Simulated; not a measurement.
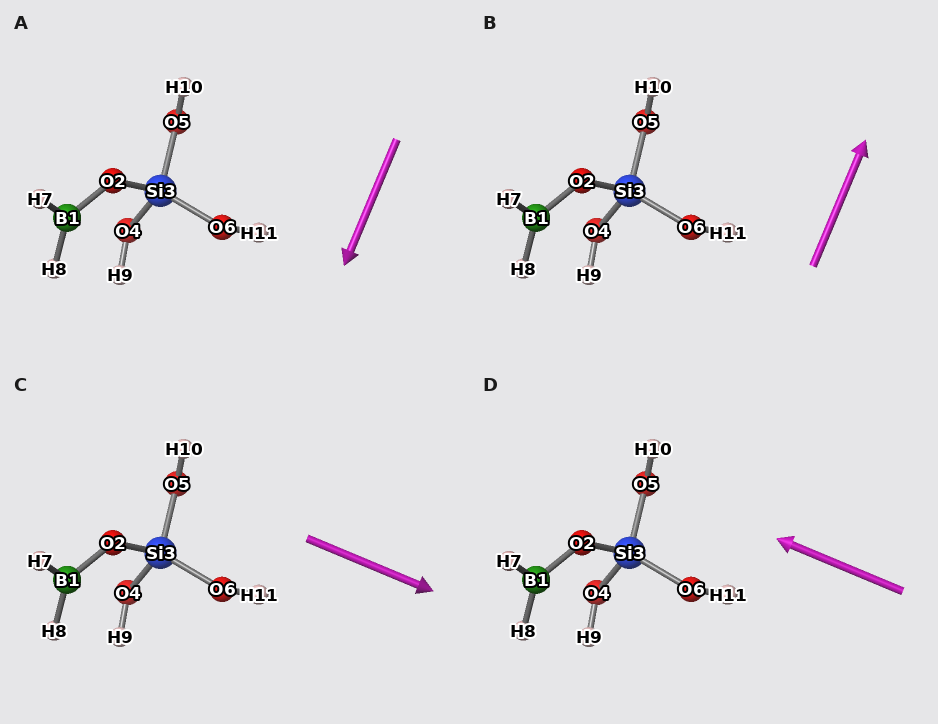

The same molecule four times, each with an arrow. Computed geometry: PBE0-D4/def2-TZVP optimisation. No frequency run is at hand to confirm it as a minimum. Level of theory: RKS PBE0-D4/def2-TZVP.

Which arrow points along the dipole moment, from the negative to the positive end?

Answer. C. The dipole moment is 1.51 D; it points from the side of H7 to the side of H11 (the outermost atoms at the two ends).

Run time: a run of the PBE0-D4/def2-TZVP relaxation behind this (11 atoms in its input) took 77 s of wall time on 4 threads of Arm Neoverse V1. The host was shared with other jobs. The program was a development build.
